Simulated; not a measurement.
# SiC/MoS2/Mg: a contact from a semiconductor to a metal

Aim: where the metal's Fermi level sits in the semiconductor's gap in SiC/MoS2/Mg, and what the stack passes. The semiconductor is SiC zinc blende(111), undoped, with its far face capped by hydrogen, and the metal is Mg hcp(0001), with MoS2 3R layers between them (two layers in the relaxed core). After relaxation the nearest pair at the metal is Mg–S at 2.86 Å, at a slant. The common net has a side of 3.097 Å, which strains the semiconductor by +0.0 %, the layer between by -2.3 % and the metal by -2.9 %, against typed lattice constants near PBE's. The first steps treat the bulk crystals alone.

Program: an electronic-structure code. Level of theory: PBE+D3(BJ) DFT, plane waves, PAW files, in the first sound run; inputs show where later runs differ. Results are calculated unless marked as measured.

**1. Starting point**

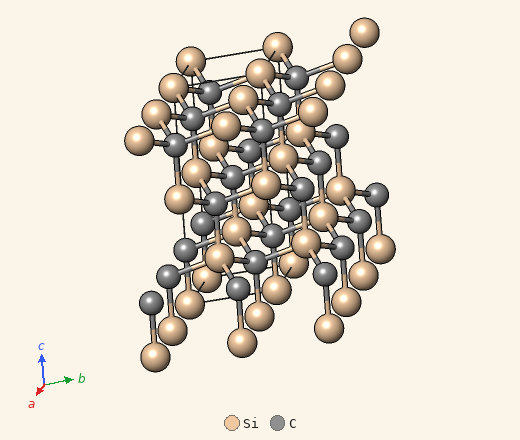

Start, viewed slightly off an axis; silicon light orange, carbon grey. 3×2×1 cells are drawn. Bonds to atoms that aren't drawn are left out. Some periodic images of atoms are drawn too.

**2. Layer spacing of the electrode, 6 atoms, electrode SiC zinc blende(111)**

The electrode is held to the junction's net and relaxed along the normal; its spacing is used for the ideal lead layers.

input.yaml reads:

```yaml
crystal:
  lattice:
    - [3.097, 0.0, 0.0]
    - [-1.5485, 2.6820806755, 0.0]
    - [0.0, 0.0, 7.5866014998]
  atoms:
    - { symbol: Si, position: [0.0, 0.0, 0.0] }
    - { symbol: C, position: [0.0, 0.0, 0.25] }
    - { symbol: Si, position: [0.3333333333, 0.6666666667, 0.3333333333] }
    - { symbol: C, position: [0.3333333333, 0.6666666667, 0.5833333333] }
    - { symbol: Si, position: [0.6666666667, 0.3333333333, 0.6666666667] }
    - { symbol: C, position: [0.6666666667, 0.3333333333, 0.9166666667] }
kpoints:
  mp_grid: { grid: [12, 12, 4] }
scf:
  occupations: { method: fermi_dirac, width: 0.1 }
  max_iter: 150
hamiltonian:
  xc: pbe
  dispersion: d3bj
relax:
  f_tol: 0.01
  max_steps: 40
  cell: { fix: [a, b, angles] }
```

Started as:

```sh
$ dft run input.yaml --threads 4 --pin off --max-ram 10240MiB --backend cpu --events-out ev --progress --plain --runs-dir out
```

Numbers of over 12 decimals in the logs are rounded to 6 here.

What it wrote:

```text
Engine: dft, aarch64-unknown-linux-gnu
Pseudopotentials: kind: paw
Pseudopotential: Si, paw, valence charge 4, recommended cutoff 420 eV (normal), Si.paw
Pseudopotential: C, paw, valence charge 4, recommended cutoff 420 eV (normal), C.paw
Functional definition: PBE
  parameter kappa = 0.804
  parameter beta = 0.066725
  exchange = pbe_x(kappa = kappa, mu = beta*pi^2/3)
  correlation = pbe_c(beta = beta)
Crystal: 6 atoms, lattice volume = 63.017 Å³
Basis set: ecut = 420 eV, 1225 PW (Γ), exchange–correlation on 48×48×108 points (8 copies of the dense FFT grid, shifted against one another)
Bands: 18, of which v1, the nominal top of the filled ones, is band 12 counted from 1 (11 counted from 0)
Symmetry: 18 space group operations
Space group: R3m (ITA 160), of the structure as read, at distance tolerance 4.0e-5 Å
k-points: 69 of 576 (time reversal used)
Non-local potential: Si, projectors of the file, l = 0: 2, l = 1: 2, l = 2: 2
Non-local potential: C, projectors of the file, l = 0: 2, l = 1: 2, l = 2: 1
PAW form: soft (Blöchl's): semilocal exchange-correlation on the pseudo side does not see the compensation charge
PAW one-centre angular grid: Si, 110 points (default); XC on 64 Gauss nodes
PAW one-centre angular grid: C, 110 points (default); XC on 64 Gauss nodes
Initial density: superposition of atomic densities (neutral atoms: chi_scale 0, normalization atom), corrected by the library's trained network
Initial wavefunctions: pseudopotential atomic-orbital guess
Functional: x = pbe(κ = 0.804, μ = 0.219515), c = pbe(β = 0.066725)
SCF iter   1: F=—  HF=-2663.260620 eV  |F-HF|=—  |Δ(HF+E_count)|=         —  Δρ=2.38e-3  dr2=3.80e-3  ethr=1.77e-3  ⟨swp⟩=5.7  Hψ=7146  notcnv=0
preconditioner: auto → none  [insulator: Δε(μ)=1.348 eV  Ē_g=11.854 eV  σ=0.100 eV  W_gap=1.00  n_scr=4 (ndim 8)  ℏωp=22.9 eV  f_vac=0.000  D(μ)=0.00/eV (n_scr^D=0)  ε∞_Penn≈4.7]
SCF iter   2: F=—  HF=-2663.260552 eV  |F-HF|=—  |Δ(HF+E_count)|=   6.86e-5  Δρ=5.54e-4  dr2=5.85e-5  ethr=1.58e-5  ⟨swp⟩=2.3  Hψ=2590  notcnv=0
SCF iter   3: F=—  HF=-2663.260716 eV  |F-HF|=—  |Δ(HF+E_count)|=   1.65e-4  Δρ=2.58e-4  dr2=1.20e-5  ethr=2.44e-7  ⟨swp⟩=2.8  Hψ=1980  notcnv=0
iter 4 did not close the SCF: its close was put off for the readings that it lacked (scf_convergence_deferred on its scf_iter line)
SCF iter   4: F=-2663.260763 eV  HF=-2663.260762 eV  |F-HF|=1.88e-7  |Δ(HF+E_count)|=   4.61e-5  Δρ=1.36e-5  dr2=5.17e-8  ethr=5.01e-8  ⟨swp⟩=2.0  Hψ=1946  notcnv=0
iter 5 did not close the SCF: its close was put off for the readings that it lacked (scf_convergence_deferred on its scf_iter line)
SCF iter   5: F=-2663.260763 eV  HF=-2663.260763 eV  |F-HF|=7.41e-10  |Δ(HF+E_count)|=   2.12e-7  Δρ=1.49e-6  dr2=9.24e-10  ethr=2.16e-10  ⟨swp⟩=2.0  Hψ=1968  notcnv=0
SCF iter   6: F=-2663.260763 eV  HF=-2663.260763 eV  |F-HF|=3.05e-11  |Δ(HF+E_count)|=  8.72e-10  Δρ=2.40e-7  dr2=2.16e-11  ethr=3.85e-12  ⟨swp⟩=1.4  Hψ=3467  notcnv=0
SCF 1 converged in 6 iterations: F = -2663.260763 eV  dr2 = 2.16e-11
  greatest PAW one-centre occupation: 0.643 electrons in one spin orbital (limit 2), on the C atom at site 5 (counted from 0), in its partial waves of l = 0
relax step   1: F+E_penalty+E_count = -2663.26076253 eV  Δ(F+E_penalty+E_count) = +0.000e0 eV  max|allowed force component| = 5.992e-4 eV/Å  Δτ_max = 0.0000 Å  P = -4.555 GPa  Ω = 63.017 Å³  fix = [a, b, alpha, beta, gamma]  reactions: a -4.542, b -4.542 GPa  (6 SCF iters, dr2 threshold 1.00e-7 eV, accepted)
Crystal: 6 atoms, lattice volume = 62.565 Å³
Basis set: ecut = 420 eV, 1213 PW (Γ), exchange–correlation on 48×48×108 points (8 copies of the dense FFT grid, shifted against one another)
Initial density: handed on by an earlier stage of this run
Initial wavefunctions: those handed on with the density
iter 1 solved again at ethr=1.15e-5 eV; its pass at ethr=3.10e-3 eV (dr2=2.77e-3 eV) is discarded
SCF iter   1: F=—  HF=-2663.269685 eV  |F-HF|=—  |Δ(HF+E_count)|=         —  Δρ=2.01e-3  dr2=2.86e-3  ethr=1.15e-5  ⟨swp⟩=2.8  Hψ=7187  notcnv=0
preconditioner: auto → none  [insulator: Δε(μ)=1.332 eV  Ē_g=11.925 eV  σ=0.100 eV  W_gap=1.00  n_scr=4 (ndim 8)  ℏωp=23.0 eV  f_vac=0.000  D(μ)=0.00/eV (n_scr^D=0)  ε∞_Penn≈4.7]
SCF iter   2: F=—  HF=-2663.268826 eV  |F-HF|=—  |Δ(HF+E_count)|=   8.59e-4  Δρ=4.85e-4  dr2=1.13e-4  ethr=1.15e-5  ⟨swp⟩=2.1  Hψ=1886  notcnv=0
SCF iter   3: F=—  HF=-2663.268824 eV  |F-HF|=—  |Δ(HF+E_count)|=   2.03e-6  Δρ=1.54e-4  dr2=7.55e-6  ethr=4.73e-7  ⟨swp⟩=2.2  Hψ=2070  notcnv=0
iter 4 did not close the SCF: its close was put off for the readings that it lacked (scf_convergence_deferred on its scf_iter line)
SCF iter   4: F=-2663.268825 eV  HF=-2663.268825 eV  |F-HF|=1.08e-7  |Δ(HF+E_count)|=   1.43e-6  Δρ=2.11e-5  dr2=1.06e-7  ethr=3.15e-8  ⟨swp⟩=2.0  Hψ=2070  notcnv=0
iter 5 did not close the SCF: its close was put off for the readings that it lacked (scf_convergence_deferred on its scf_iter line)
SCF iter   5: F=-2663.268825 eV  HF=-2663.268825 eV  |F-HF|=1.18e-9  |Δ(HF+E_count)|=   1.19e-7  Δρ=1.90e-6  dr2=1.07e-9  ethr=4.43e-10  ⟨swp⟩=2.5  Hψ=2020  notcnv=0
SCF iter   6: F=-2663.268825 eV  HF=-2663.268825 eV  |F-HF|=1.36e-11  |Δ(HF+E_count)|=   1.42e-9  Δρ=1.93e-7  dr2=9.33e-12  ethr=4.48e-12  ⟨swp⟩=1.0  Hψ=3516  notcnv=0
SCF 2 converged in 6 iterations: F = -2663.268825 eV  dr2 = 9.33e-12
  greatest PAW one-centre occupation: 0.644 electrons in one spin orbital (limit 2), on the C atom at site 5 (counted from 0), in its partial waves of l = 0
relax step   2: F+E_penalty+E_count = -2663.26882530 eV  Δ(F+E_penalty+E_count) = -8.063e-3 eV  max|allowed force component| = 5.768e-2 eV/Å  Δτ_max = 0.0033 Å  P = -3.047 GPa  Ω = 62.565 Å³  energy of the carried Pulay correction = +8.085e-4 eV  fix = [a, b, alpha, beta, gamma]  reactions: a -4.094, b -4.094 GPa  (6 SCF iters, dr2 threshold 6.00e-7 eV, accepted)
Crystal: 6 atoms, lattice volume = 62.492 Å³
iter 1 solved again at ethr=3.71e-7 eV; its pass at ethr=3.10e-3 eV (dr2=8.91e-5 eV) is discarded
SCF iter   1: F=—  HF=-2663.269323 eV  |F-HF|=—  |Δ(HF+E_count)|=         —  Δρ=3.84e-4  dr2=9.75e-5  ethr=3.71e-7  ⟨swp⟩=2.8  Hψ=6924  notcnv=0
preconditioner: auto → none  [insulator: Δε(μ)=1.306 eV  Ē_g=11.926 eV  σ=0.100 eV  W_gap=1.00  n_scr=4 (ndim 8)  ℏωp=23.0 eV  f_vac=0.000  D(μ)=0.00/eV (n_scr^D=0)  ε∞_Penn≈4.7]
SCF iter   2: F=—  HF=-2663.269301 eV  |F-HF|=—  |Δ(HF+E_count)|=   2.19e-5  Δρ=9.94e-5  dr2=4.61e-6  ethr=3.71e-7  ⟨swp⟩=2.1  Hψ=1891  notcnv=0
iter 3 did not close the SCF: its close was put off for the readings that it lacked (scf_convergence_deferred on its scf_iter line)
SCF iter   3: F=-2663.269300 eV  HF=-2663.269300 eV  |F-HF|=9.93e-9  |Δ(HF+E_count)|=   1.41e-6  Δρ=2.48e-5  dr2=1.96e-7  ethr=1.92e-8  ⟨swp⟩=2.7  Hψ=2085  notcnv=0
iter 4 did not close the SCF: its close was put off for the readings that it lacked (scf_convergence_deferred on its scf_iter line)
SCF iter   4: F=-2663.269300 eV  HF=-2663.269300 eV  |F-HF|=3.39e-9  |Δ(HF+E_count)|=   3.68e-9  Δρ=4.71e-6  dr2=5.79e-9  ethr=8.15e-10  ⟨swp⟩=2.1  Hψ=2074  notcnv=0
iter 5 did not close the SCF: its close was put off for the readings that it lacked (scf_convergence_deferred on its scf_iter line)
SCF iter   5: F=-2663.269300 eV  HF=-2663.269300 eV  |F-HF|=1.15e-10  |Δ(HF+E_count)|=   3.78e-9  Δρ=5.50e-7  dr2=9.89e-11  ethr=2.41e-11  ⟨swp⟩=2.9  Hψ=2202  notcnv=0
SCF iter   6: F=-2663.269300 eV  HF=-2663.269300 eV  |F-HF|=4.55e-12  |Δ(HF+E_count)|=  1.29e-10  Δρ=8.87e-8  dr2=2.14e-12  ethr=1.00e-12  ⟨swp⟩=1.0  Hψ=3586  notcnv=0
SCF 3 converged in 6 iterations: F = -2663.269300 eV  dr2 = 2.14e-12
relax step   3: F+E_penalty+E_count = -2663.26929957 eV  Δ(F+E_penalty+E_count) = -4.743e-4 eV  max|allowed force component| = 3.655e-2 eV/Å  Δτ_max = 0.0003 Å  P = -2.797 GPa  Ω = 62.492 Å³  energy of the carried Pulay correction = +9.389e-4 eV  fix = [a, b, alpha, beta, gamma]  reactions: a -4.074, b -4.074 GPa  (6 SCF iters, dr2 threshold 6.00e-7 eV, accepted)
[...]
relax step   4: F+E_penalty+E_count = -2663.26942675 eV  Δ(F+E_penalty+E_count) = -1.272e-4 eV  max|allowed force component| = 3.366e-5 eV/Å  Δτ_max = 0.0009 Å  P = -2.755 GPa  Ω = 62.481 Å³  energy of the carried Pulay correction = +9.581e-4 eV  fix = [a, b, alpha, beta, gamma]  reactions: a -4.132, b -4.132 GPa  (6 SCF iters, dr2 threshold 1.46e-7 eV, accepted)
Initial wavefunctions: pseudopotential atomic-orbital guess (no wavefunctions were taken with the density)
iter 1 solved again at ethr=7.85e-8 eV; its pass at ethr=3.10e-3 eV (dr2=1.88e-5 eV) is discarded
SCF iter   1: F=—  HF=-2663.268558 eV  |F-HF|=—  |Δ(HF+E_count)|=         —  Δρ=4.28e-5  dr2=1.56e-7  ethr=7.85e-8  ⟨swp⟩=3.0  Hψ=10468  notcnv=0
preconditioner: auto → none  [insulator: Δε(μ)=1.310 eV  Ē_g=11.926 eV  σ=0.100 eV  W_gap=1.00  n_scr=4 (ndim 8)  ℏωp=23.0 eV  f_vac=0.000  D(μ)=0.00/eV (n_scr^D=0)  ε∞_Penn≈4.7]
SCF iter   2: F=—  HF=-2663.268567 eV  |F-HF|=—  |Δ(HF+E_count)|=   8.47e-6  Δρ=2.16e-5  dr2=3.44e-8  ethr=6.49e-10  ⟨swp⟩=2.0  Hψ=2064  notcnv=0
SCF iter   3: F=—  HF=-2663.268567 eV  |F-HF|=—  |Δ(HF+E_count)|=   1.42e-7  Δρ=3.02e-6  dr2=1.10e-9  ethr=1.43e-10  ⟨swp⟩=2.0  Hψ=2041  notcnv=0
SCF iter   4: F=—  HF=-2663.268567 eV  |F-HF|=—  |Δ(HF+E_count)|=   2.63e-9  Δρ=5.21e-7  dr2=6.32e-11  ethr=4.58e-12  ⟨swp⟩=2.2  Hψ=2003  notcnv=0
iter 5 did not close the SCF: its close was put off for the readings that it lacked (scf_convergence_deferred on its scf_iter line)
SCF iter   5: F=-2663.268567 eV  HF=-2663.268567 eV  |F-HF|=1.36e-12  |Δ(HF+E_count)|=  3.64e-11  Δρ=9.57e-8  dr2=2.11e-12  ethr=1.00e-12  ⟨swp⟩=1.0  Hψ=1242  notcnv=0
SCF iter   6: F=-2663.268567 eV  HF=-2663.268567 eV  |F-HF|=4.55e-13  |Δ(HF+E_count)|=  1.36e-12  Δρ=1.39e-8  dr2=3.87e-14  ethr=1.00e-12  ⟨swp⟩=2.3  Hψ=3641  notcnv=0
SCF 5 converged in 6 iterations: F = -2663.268567 eV  dr2 = 3.87e-14
relax step   5: F+E_penalty+E_count = -2663.26856672 eV  Δ(F+E_penalty+E_count) = +8.600e-4 eV  max|allowed force component| = 2.371e-5 eV/Å  Δτ_max = 0.0000 Å  P = -2.779 GPa  Ω = 62.481 Å³  fix = [a, b, alpha, beta, gamma]  reactions: a -4.147, b -4.147 GPa  stress off target by 4.38e-2 GPa on what of the cell is left free  SCF on the basis re-selected at this cell (its energy is not comparable with the rows above)  (6 SCF iters)
basis re-selected at this cell: Δ(F+E_penalty+E_count) = +8.600e-4 eV, ΔP = -0.024 GPa vs the last step (what re-selecting the basis moved, of the pressure what is left beyond the Pulay correction that the steps carried, after the strain that the cell walked since its last selection, with what the two solves' SCF thresholds leave and, on support functions, any second-order correction that the steps lacked; it is no m [...]
SCF converged after 6 iterations
Free energy (F): -2663.268567 eV
Harris-Foulkes:  -2663.268567 eV  (|F-HF|=4.55e-13)
Internal energy: -2663.268509 eV  (E = F + TS)
E sigma→0 (E₀):  -2663.268538 eV
Entropy (-TS):   -0.000058 eV (-0.010 meV/atom)
Fermi energy:    10.176135 eV
--- Per-component energies (eV) ---
  E_band       = 84.528992
  E_kinetic    = 406.109927
  E_local      = -314.411680  (includes V_loc(G=0)·N_el)
  E_nonlocal   = 155.304386
  E_hartree    = 96.363201
  E_xc         = -316.159897
  E_vxc        = -327.654188  (∫ρ·V_xc dr)
  E_paw        = -1836.181370  (= ΣΔE_a)
  E_vpaw       = -27.545893  (= ΣTr[D̂ρ^β])
  E_aug_tail   = 0.000035  (compensation charges beyond the density's cutoff)
  E_ewald      = -852.497800
  E_disp       = -1.795312  (pairwise vdW)
  E_smearing   = -0.000058  (= −TS)
  E_closure    = 0.000000  (closes the sum)
  Σ components = -2663.268567   (vs F -2663.268567, Δ=0.00e0)
--- Forces (eV/Å), atoms counted from 1 ---
  atom   1  Si     0.00000000    -0.00000000     0.00002384
  atom   2  C     -0.00000000     0.00000000    -0.00002357
  atom   3  Si     0.00000000    -0.00000000     0.00002384
  atom   4  C     -0.00000000     0.00000000    -0.00002357
  atom   5  Si     0.00000000    -0.00000000     0.00002384
  atom   6  C     -0.00000000     0.00000000    -0.00002357
  max |Σ_I F_I| component: 8.04e-7 eV/Å
--- Stress (GPa, compression-positive) ---
       -4.146619      -0.000000      -0.000000
       -0.000000      -4.146619       0.000000
       -0.000000       0.000000      -0.043772
  P = ⅓ Tr σ = -2.7790 GPa (-27.790 kbar)
--- Relaxed structure (4 steps of the walk, 4 accepted, 1 SCFs on fresh bases) ---
  F+E_penalty+E_count = -2663.26856672 eV   max|allowed force component| = 2.371e-5 eV/Å   (the final SCF, on the basis selected at the relaxed cell)
  cell:  # Å, volume = 62.4813 Å³
    - [3.097000, 0, 0]
    - [-1.548500, 2.682081, 0]
    - [0, 0, 7.522069]
  atoms:
    - { symbol: Si, position: [-1.0254456951337849e-19, 0, -0.000279885] }
    - { symbol: C, position: [1.0254456951337851e-19, 0, 0.250280] }
    - { symbol: Si, position: [0.333333, 0.666667, 0.333053] }
    - { symbol: C, position: [0.333333, 0.666667, 0.583613] }
    - { symbol: Si, position: [0.666667, 0.333333, 0.666387] }
    - { symbol: C, position: [0.666667, 0.333333, 0.916947] }
```

Wall time 8.8 s (4 threads of Arm Neoverse V2, shared host); peak memory 0.42 GiB.

The steps of the relaxation:

| step | energy less that of the first step (eV) | largest force component (eV/Å) | pressure (GPa) | volume (Å³) |
| --- | --- | --- | --- | --- |
| 1 | 0.0000 | 0.0006 | -4.55 | 63.02 |
| 2 | -0.0081 | 0.0577 | -3.05 | 62.56 |
| 3 | -0.0085 | 0.0365 | -2.80 | 62.49 |
| 4 | -0.0087 | 0.0000 | -2.76 | 62.48 |
| 5* | -0.0078 | 0.0000 | -2.78 | 62.48 |

Relaxation steps marked * repeat the geometry before them on a plane-wave basis chosen anew for their cell, so energy and pressure can jump there.

The run keeps the 18 symmetry operations that it works with, so distortions that break them were not tested.

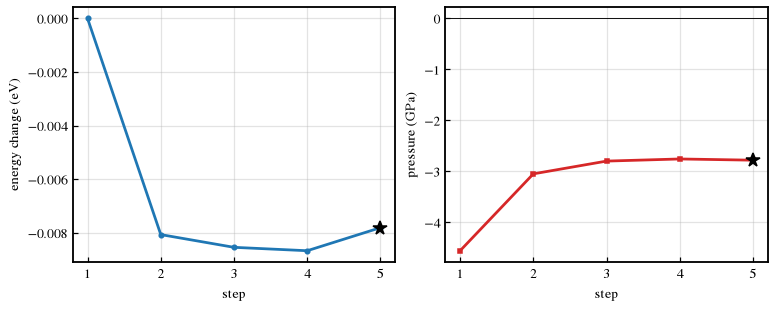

Energy and pressure along the relaxation. Stars mark steps on a basis chosen anew.

| cell as run | before | after | change |
| --- | --- | --- | --- |
| a (Å) | 3.097 | 3.097 | -0.0 % |
| b (Å) | 3.097 | 3.097 | -0.0 % |
| c (Å) | 7.587 | 7.522 | -0.9 % |
| volume (Å³/atom) | 10.50 | 10.41 | -0.9 % |

The relaxed structure:

```xyz
6
Lattice="3.0970 0.0000 0.0000 -1.5485 2.6821 0.0000 0.0000 0.0000 7.5221" Properties=species:S:1:pos:R:3 pbc="T T T"
Si    0.0000    0.0000   -0.0021
C     0.0000    0.0000    1.8826
Si    0.0000    1.7881    2.5053
C     0.0000    1.7881    4.3900
Si    1.5485    0.8940    5.0126
C     1.5485    0.8940    6.8973
```

This step gave:

```yaml
free_energy: -2663.2686 eV
fermi_energy: 10.18 eV
pressure: -2.779 GPa
```

The relaxation ends with a largest force component of 2.4e-5 eV/Å.

(Part 1 of 6 ends here.)

[Logs are printed without paths, hosts, clocks, repeated set-up lines and the standing remarks that a program may print on its own settings, such as how far it seeks lower states.]

[Hosts, paths, dates, database ids (printed as entryN), source tags and the programs' standing remarks are cut or masked in the printed files.]
